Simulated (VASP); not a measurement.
# From one sheet to two: 1T-CdCl2 monolayer

What are the lattice, gap and band positions of 1T-CdCl2 monolayer, and what does a second sheet change?

Program: VASP 6.6.1. Level of theory: r2SCAN with rVV10; plane waves and PAW (Cd, Cl), in the first sound run; inputs show where later runs differ. Results are calculated unless marked as measured.

## (1) The structure

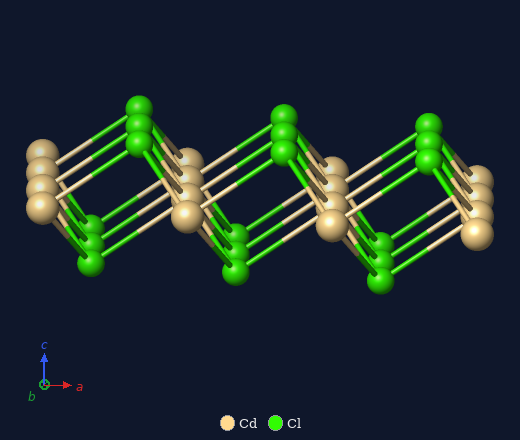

The cell as given, nearly edge on (cadmium orange, chlorine green). 3×3×1 cells are drawn. Some periodic images of atoms are drawn too.

The cell holds 3 atoms: 1 Cd and 2 Cl. Cell: a = 3.900 Å, b = 3.900 Å, c = 22.000 Å, α = 90.0°, β = 90.0°, γ = 120.0°. Vacuum lies along c.

Coordinates:

```xyz
3
Lattice="3.9000 0.0000 0.0000 -1.9500 3.3775 0.0000 0.0000 0.0000 22.0000" Properties=species:S:1:pos:R:3
Cd    0.0000    0.0000   11.0000
Cl    0.0000    2.2517    9.5000
Cl    1.9500    1.1258   12.5000
```

## (2) Relaxing the monolayer

The sheet's cell relaxes in its plane with the atoms, while the vacuum is kept.

INCAR

```
SYSTEM = CdCl2
PREC = Normal
ENCUT = 360
EDIFF = 1E-06
NELM = 120
ISMEAR = 0
SIGMA = 0.03
LREAL = .FALSE.
ALGO = Normal
METAGGA = R2SCAN
LUSE_VDW = .TRUE.
IVDW_NL = 2
BPARAM = 11.95
CPARAM = 0.0093
LASPH = .TRUE.
NBANDS = 19
LORBIT = 11
LWAVE = .FALSE.
LCHARG = .FALSE.
KPAR = 4
IBRION = 2
NSW = 50
ISIF = 3
EDIFFG = -0.015
POTIM = 0.4
IDIPOL = 3
LDIPOL = .TRUE.
DIPOL = 0.5 0.5 0.5
LATTICE_CONSTRAINTS = .TRUE. .TRUE. .FALSE.
```

POSCAR

```
CdCl2
1.0
    3.9000000000      0.0000000000      0.0000000000
   -1.9500000000      3.3774990748      0.0000000000
    0.0000000000      0.0000000000     22.0000000000
Cd Cl
1 2
Direct
    0.0000000000      0.0000000000      0.5000000000
    0.3333333333      0.6666666667      0.4318181818
    0.6666666667      0.3333333333      0.5681818182
```

KPOINTS

```
Automatic mesh
0
Gamma
9 9 1
0 0 0
```

PAW data sets: Cd and Cl (PBE family, release 64).

Started as:

```
$ mpirun -np 4 vasp_std
```

Log:

```text
[banner, memory and clock lines left out]
running    4 mpi-ranks, on    1 nodes
 distrk:  each k-point on    1 cores,    4 groups
 distr:  one band on    1 cores,    1 groups

 POSCAR found type information on POSCAR CdCl
 POSCAR found :  2 types and       3 ions
|                                                                             |
|               ----> ADVICE to this user running VASP <----                  |
|                                                                             |
|     You have switched on vdW-DFT.                                           |
|     This routine was written and supplied by Jiri Klimes. We recommend      |
|     that you carefully read and cite the following publications:            |
|       J. Klimes, D.R. Bowler, A. Michelides                                 |
|          J. Phys.: Cond Matt. 22 022201 (2010)                              |
|       J. Klimes, D.R. Bowler, A. Michelides                                 |
|          Phys. Rev. B. 83, 195131 (2011)                                    |
|     and references therein.                                                 |
|                                                                             |

|                                                                             |
|               ----> ADVICE to this user running VASP <----                  |
|                                                                             |
|     You enforced a specific xc type in the INCAR file but a different       |
|     [... a line on the potential file left out ...]
|     I HOPE YOU KNOW WHAT YOU ARE DOING!                                     |
|                                                                             |

 LDA part: xc-table for (None), standard interpolation
 POSCAR, INCAR and KPOINTS ok, starting setup
 FFT: planning ... GRIDC
 FFT: planning ... GRID_SOFT
 FFT: planning ... GRID
 WAVECAR not read
 entering main loop
       N       E                     dE             d eps       ncg     rms          rms(c)
Total rVV10 correction in eV:      0.9190991    29.2352095
Total rVV10 correction in eV:      0.9190991    29.2352095
Total rVV10 correction in eV:      0.9190991    29.2352095
Total rVV10 correction in eV:      0.9190991    29.2352095
DAV:   1     0.167126748479E+03    0.16713E+03   -0.81011E+03   472   0.764E+02
DAV:   2    -0.188250619828E+02   -0.18595E+03   -0.17929E+03   627   0.216E+02
DAV:   3    -0.421141676712E+02   -0.23289E+02   -0.23203E+02   522   0.846E+01
DAV:   4    -0.426083579790E+02   -0.49419E+00   -0.49391E+00   596   0.133E+01
DAV:   5    -0.426141345351E+02   -0.57766E-02   -0.57761E-02   623   0.142E+00    0.644E+00
Total rVV10 correction in eV:      0.9270943    29.2392309
Total rVV10 correction in eV:      0.9270943    29.2392309
Total rVV10 correction in eV:      0.9270943    29.2392309
Total rVV10 correction in eV:      0.9270943    29.2392309
DAV:   6    -0.352311810883E+02    0.73830E+01   -0.42242E+00   569   0.279E+01    0.837E+00
Total rVV10 correction in eV:      0.9275833    29.2404002
Total rVV10 correction in eV:      0.9275833    29.2404002
Total rVV10 correction in eV:      0.9275833    29.2404002
Total rVV10 correction in eV:      0.9275833    29.2404002
DAV:   7    -0.352156959783E+02    0.15485E-01   -0.24506E-01   614   0.404E+00    0.794E+00
Total rVV10 correction in eV:      0.9304403    29.2414502
Total rVV10 correction in eV:      0.9304403    29.2414502
Total rVV10 correction in eV:      0.9304403    29.2414502
Total rVV10 correction in eV:      0.9304403    29.2414502
DAV:   8    -0.352298742151E+02   -0.14178E-01   -0.32312E-02   584   0.220E+00    0.620E+00
Total rVV10 correction in eV:      0.9445044    29.2466940
Total rVV10 correction in eV:      0.9445044    29.2466940
Total rVV10 correction in eV:      0.9445044    29.2466940
Total rVV10 correction in eV:      0.9445044    29.2466940
DAV:   9    -0.352110484991E+02    0.18826E-01   -0.31265E-01   584   0.537E+00    0.276E+00
Total rVV10 correction in eV:      0.9446187    29.2459306
Total rVV10 correction in eV:      0.9446187    29.2459306
Total rVV10 correction in eV:      0.9446187    29.2459306
Total rVV10 correction in eV:      0.9446187    29.2459306
DAV:  10    -0.352036775165E+02    0.73710E-02   -0.11012E-02   613   0.109E+00    0.240E+00
Total rVV10 correction in eV:      0.9422369    29.2435271
Total rVV10 correction in eV:      0.9422369    29.2435271
Total rVV10 correction in eV:      0.9422369    29.2435271
Total rVV10 correction in eV:      0.9422369    29.2435271
DAV:  11    -0.351977793472E+02    0.58982E-02   -0.14077E-02   477   0.139E+00    0.148E+00
Total rVV10 correction in eV:      0.9414731    29.2422230
Total rVV10 correction in eV:      0.9414731    29.2422230
Total rVV10 correction in eV:      0.9414731    29.2422230
Total rVV10 correction in eV:      0.9414731    29.2422230
DAV:  12    -0.351969555654E+02    0.82378E-03   -0.41914E-03   519   0.546E-01    0.952E-01
Total rVV10 correction in eV:      0.9408533    29.2409925
Total rVV10 correction in eV:      0.9408533    29.2409925
Total rVV10 correction in eV:      0.9408533    29.2409925
Total rVV10 correction in eV:      0.9408533    29.2409925
DAV:  13    -0.351971627454E+02   -0.20718E-03   -0.16324E-03   637   0.352E-01    0.532E-01
Total rVV10 correction in eV:      0.9404826    29.2397741
Total rVV10 correction in eV:      0.9404826    29.2397741
Total rVV10 correction in eV:      0.9404826    29.2397741
Total rVV10 correction in eV:      0.9404826    29.2397741
DAV:  14    -0.351974710230E+02   -0.30828E-03   -0.82588E-04   602   0.221E-01    0.278E-01
Total rVV10 correction in eV:      0.9400694    29.2383081
Total rVV10 correction in eV:      0.9400694    29.2383081
Total rVV10 correction in eV:      0.9400694    29.2383081
Total rVV10 correction in eV:      0.9400694    29.2383081
DAV:  15    -0.351978867162E+02   -0.41569E-03   -0.43161E-04   588   0.179E-01    0.646E-02
Total rVV10 correction in eV:      0.9398047    29.2369494
Total rVV10 correction in eV:      0.9398047    29.2369494
Total rVV10 correction in eV:      0.9398047    29.2369494
Total rVV10 correction in eV:      0.9398047    29.2369494
DAV:  16    -0.351982328194E+02   -0.34610E-03   -0.26184E-04   618   0.127E-01    0.808E-02
Total rVV10 correction in eV:      0.9398238    29.2363096
Total rVV10 correction in eV:      0.9398238    29.2363096
Total rVV10 correction in eV:      0.9398238    29.2363096
Total rVV10 correction in eV:      0.9398238    29.2363096
DAV:  17    -0.351983390868E+02   -0.10627E-03   -0.22618E-05   576   0.397E-02    0.808E-02
Total rVV10 correction in eV:      0.9398456    29.2358699
[...]
Total rVV10 correction in eV:      0.9399835    29.2352327
Total rVV10 correction in eV:      0.9399835    29.2352327
Total rVV10 correction in eV:      0.9399835    29.2352327
Total rVV10 correction in eV:      0.9399835    29.2352327
DAV:  21    -0.351984876519E+02    0.53016E-06   -0.76445E-07   410   0.935E-03
Total rVV10 correction in eV:      0.9399886    29.2351994
Total rVV10 correction in eV:      0.9399886    29.2351994
Total rVV10 correction in eV:      0.9399886    29.2351994
Total rVV10 correction in eV:      0.9399886    29.2351994
Total rVV10 correction in eV:      0.9399935    29.2352041
Total rVV10 correction in eV:      0.9399935    29.2352041
Total rVV10 correction in eV:      0.9399935    29.2352041
Total rVV10 correction in eV:      0.9399935    29.2352041
   1 F= -.35198488E+02 E0= -.35198488E+02  d E =-.351985E+02
 curvature:   0.00 expect dE= 0.000E+00 dE for cont linesearch  0.000E+00
 trial: gam= 0.00000 g(F)=  0.187E-01 g(S)=  0.760E-01 ort = 0.000E+00 (trialstep = 0.100E+01)
 search vector abs. value=  0.947E-01
 bond charge predicted
       N       E                     dE             d eps       ncg     rms          rms(c)
Total rVV10 correction in eV:      0.9386199    29.2352124
Total rVV10 correction in eV:      0.9386199    29.2352124
Total rVV10 correction in eV:      0.9386199    29.2352124
Total rVV10 correction in eV:      0.9386199    29.2352124
DAV:   1    -0.356671471323E+02   -0.46866E+00   -0.13560E+01   462   0.325E+01    0.483E+00
Total rVV10 correction in eV:      0.9294363    29.2359932
Total rVV10 correction in eV:      0.9294363    29.2359932
Total rVV10 correction in eV:      0.9294363    29.2359932
Total rVV10 correction in eV:      0.9294363    29.2359932
DAV:   2    -0.353043471953E+02    0.36280E+00   -0.10353E+00   532   0.111E+01    0.174E+00
Total rVV10 correction in eV:      0.9264641    29.2356443
Total rVV10 correction in eV:      0.9264641    29.2356443
Total rVV10 correction in eV:      0.9264641    29.2356443
Total rVV10 correction in eV:      0.9264641    29.2356443
DAV:   3    -0.352644430360E+02    0.39904E-01   -0.99377E-02   502   0.261E+00    0.131E+00
Total rVV10 correction in eV:      0.9254678    29.2354612
Total rVV10 correction in eV:      0.9254678    29.2354612
Total rVV10 correction in eV:      0.9254678    29.2354612
Total rVV10 correction in eV:      0.9254678    29.2354612
DAV:   4    -0.352568758673E+02    0.75672E-02   -0.16486E-02   580   0.102E+00    0.273E-01
Total rVV10 correction in eV:      0.9253497    29.2354191
Total rVV10 correction in eV:      0.9253497    29.2354191
Total rVV10 correction in eV:      0.9253497    29.2354191
Total rVV10 correction in eV:      0.9253497    29.2354191
DAV:   5    -0.352568968380E+02   -0.20971E-04   -0.11901E-03   612   0.294E-01    0.749E-02
Total rVV10 correction in eV:      0.9253282    29.2353907
Total rVV10 correction in eV:      0.9253282    29.2353907
Total rVV10 correction in eV:      0.9253282    29.2353907
Total rVV10 correction in eV:      0.9253282    29.2353907
DAV:   6    -0.352569561111E+02   -0.59273E-04   -0.65713E-05   542   0.647E-02    0.238E-02
Total rVV10 correction in eV:      0.9253183    29.2353664
Total rVV10 correction in eV:      0.9253183    29.2353664
Total rVV10 correction in eV:      0.9253183    29.2353664
Total rVV10 correction in eV:      0.9253183    29.2353664
DAV:   7    -0.352569848557E+02   -0.28745E-04   -0.71466E-06   544   0.213E-02    0.943E-03
Total rVV10 correction in eV:      0.9253325    29.2353383
Total rVV10 correction in eV:      0.9253325    29.2353383
Total rVV10 correction in eV:      0.9253325    29.2353383
Total rVV10 correction in eV:      0.9253325    29.2353383
DAV:   8    -0.352570145049E+02   -0.29649E-04   -0.41909E-06   505   0.189E-02    0.614E-03
Total rVV10 correction in eV:      0.9253469    29.2352801
Total rVV10 correction in eV:      0.9253469    29.2352801
Total rVV10 correction in eV:      0.9253469    29.2352801
Total rVV10 correction in eV:      0.9253469    29.2352801
DAV:   9    -0.352570822298E+02   -0.67725E-04   -0.66699E-06   563   0.198E-02    0.550E-03
Total rVV10 correction in eV:      0.9253472    29.2352784
Total rVV10 correction in eV:      0.9253472    29.2352784
Total rVV10 correction in eV:      0.9253472    29.2352784
Total rVV10 correction in eV:      0.9253472    29.2352784
DAV:  10    -0.352570813211E+02    0.90877E-06   -0.42117E-07   484   0.583E-03
Total rVV10 correction in eV:      0.9253554    29.2351787
Total rVV10 correction in eV:      0.9253554    29.2351787
Total rVV10 correction in eV:      0.9253554    29.2351787
Total rVV10 correction in eV:      0.9253554    29.2351787
Total rVV10 correction in eV:      0.9253510    29.2352644
Total rVV10 correction in eV:      0.9253510    29.2352644
Total rVV10 correction in eV:      0.9253510    29.2352644
Total rVV10 correction in eV:      0.9253510    29.2352644
   2 F= -.35257081E+02 E0= -.35257081E+02  d E =-.585937E-01
[...]
3 F= -.35259344E+02 E0= -.35259344E+02  d E =-.608564E-01
[...]
4 F= -.35259352E+02 E0= -.35259352E+02  d E =-.608642E-01
[...]
5 F= -.35259624E+02 E0= -.35259624E+02  d E =-.271737E-03
[...]
6 F= -.35260255E+02 E0= -.35260255E+02  d E =-.902835E-03
[...]
7 F= -.35260523E+02 E0= -.35260523E+02  d E =-.117143E-02
 curvature:  -3.39 expect dE=-0.240E-03 dE for cont linesearch -0.563E-04
 ZBRENT: bracketing found
 ZBRENT: interpolating
 opt :   8.4882  next Energy=   -35.260592 (dE=-0.124E-02)
 bond charge predicted
       N       E                     dE             d eps       ncg     rms          rms(c)
Total rVV10 correction in eV:      0.9241336    29.2351967
Total rVV10 correction in eV:      0.9241336    29.2351967
Total rVV10 correction in eV:      0.9241336    29.2351967
Total rVV10 correction in eV:      0.9241336    29.2351967
DAV:   1    -0.352609885613E+02   -0.46565E-03   -0.92774E-02   462   0.211E+00    0.250E-01
Total rVV10 correction in eV:      0.9237333    29.2352181
Total rVV10 correction in eV:      0.9237333    29.2352181
Total rVV10 correction in eV:      0.9237333    29.2352181
Total rVV10 correction in eV:      0.9237333    29.2352181
DAV:   2    -0.352607155551E+02    0.27301E-03   -0.50794E-03   459   0.619E-01    0.891E-02
Total rVV10 correction in eV:      0.9236298    29.2351984
Total rVV10 correction in eV:      0.9236298    29.2351984
Total rVV10 correction in eV:      0.9236298    29.2351984
Total rVV10 correction in eV:      0.9236298    29.2351984
DAV:   3    -0.352606242063E+02    0.91349E-04   -0.21791E-04   504   0.133E-01    0.574E-02
Total rVV10 correction in eV:      0.9235470    29.2351891
Total rVV10 correction in eV:      0.9235470    29.2351891
Total rVV10 correction in eV:      0.9235470    29.2351891
Total rVV10 correction in eV:      0.9235470    29.2351891
DAV:   4    -0.352605890187E+02    0.35188E-04   -0.93669E-05   531   0.783E-02    0.273E-02
Total rVV10 correction in eV:      0.9235396    29.2351890
Total rVV10 correction in eV:      0.9235396    29.2351890
Total rVV10 correction in eV:      0.9235396    29.2351890
Total rVV10 correction in eV:      0.9235396    29.2351890
DAV:   5    -0.352605893928E+02   -0.37410E-06   -0.83462E-06   459   0.252E-02
Total rVV10 correction in eV:      0.9235228    29.2351886
Total rVV10 correction in eV:      0.9235228    29.2351886
Total rVV10 correction in eV:      0.9235228    29.2351886
Total rVV10 correction in eV:      0.9235228    29.2351886
Total rVV10 correction in eV:      0.9235321    29.2351893
Total rVV10 correction in eV:      0.9235321    29.2351893
Total rVV10 correction in eV:      0.9235321    29.2351893
Total rVV10 correction in eV:      0.9235321    29.2351893
   8 F= -.35260589E+02 E0= -.35260589E+02  d E =-.123754E-02
 curvature:  -4.12 expect dE=-0.144E-03 dE for cont linesearch -0.956E-06
 trial: gam= 0.04169 g(F)=  0.757E-05 g(S)=  0.275E-04 ort =-0.811E-05 (trialstep = 0.254E+01)
 search vector abs. value=  0.348E-04
 reached required accuracy - stopping structural energy minimisation
```

Elapsed: 5.8 min, on 4 MPI ranks of Intel Xeon 6975P-C (Granite Rapids), shared host; peak memory 1.4 GiB; 22 min of CPU time.

The logs omit lines about the potential files and the build; timing stands in the text.

(Continued in part 2 of 10.)

[Lines on the potential files, build, host, timing and source positions are cut from VASP's logs without a mark.]

[Logs are printed without paths, hosts, clocks, repeated set-up lines and the standing remarks that a program may print on its own settings, such as how far it seeks lower states.]

[Hosts, paths, dates, database ids (printed as entryN), source tags and the programs' standing remarks are cut or masked in the printed files.]

[Runs that stopped without an error message from VASP are left out.]

[In band tables of VASP the shares of atoms and orbitals are scaled to a sum of 1 inside the atoms' spheres.]
